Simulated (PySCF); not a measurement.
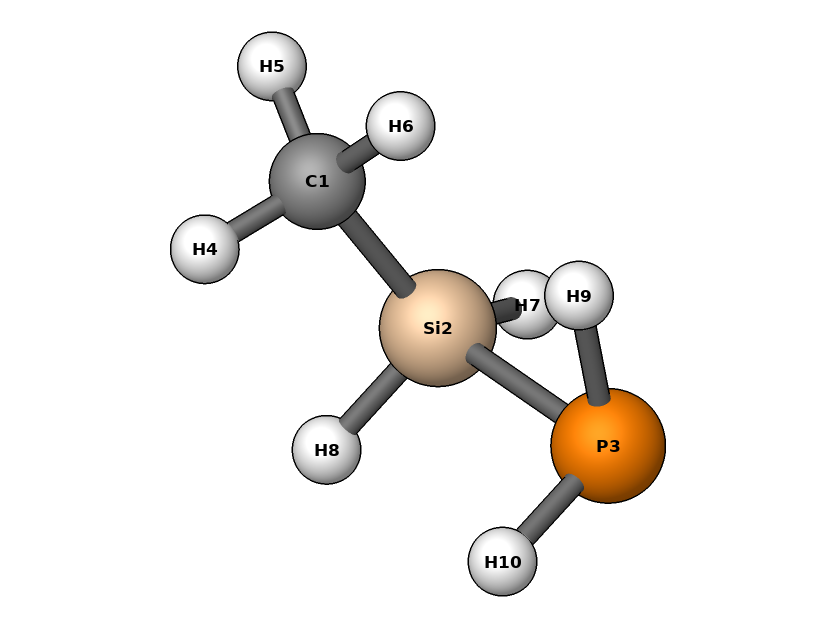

The questions are on isotropic NMR shieldings of the H atoms. Geometry: a distorted geometry made from a computed GFN2-xTB structure, not a minimum. Level of theory: GIAO PBE0/pcSseg-1 NMR shielding, non-relativistic, gas phase (PySCF 2.14.0).

**Which H atom is the most shielded (lowest chemical shift)?**

H6 (28.29 ppm).

**Which H atom is the least shielded (highest chemical shift)?**

H7 (25.18 ppm).

**How wide is the range of H shifts?**

3.11 ppm.

Give the isotropic NMR shieldings of the H atoms atom by atom.

| atom | σ (ppm) |
| --- | --- |
| H4 | 27.30 |
| H5 | 27.93 |
| H6 | 28.29 |
| H7 | 25.18 |
| H8 | 26.77 |
| H9 | 26.80 |
| H10 | 26.56 |

Timing: the PBE0/pcSseg-1 NMR shielding run behind this (10 atoms in its input) needed 5.5 s on one thread (processor not recorded).
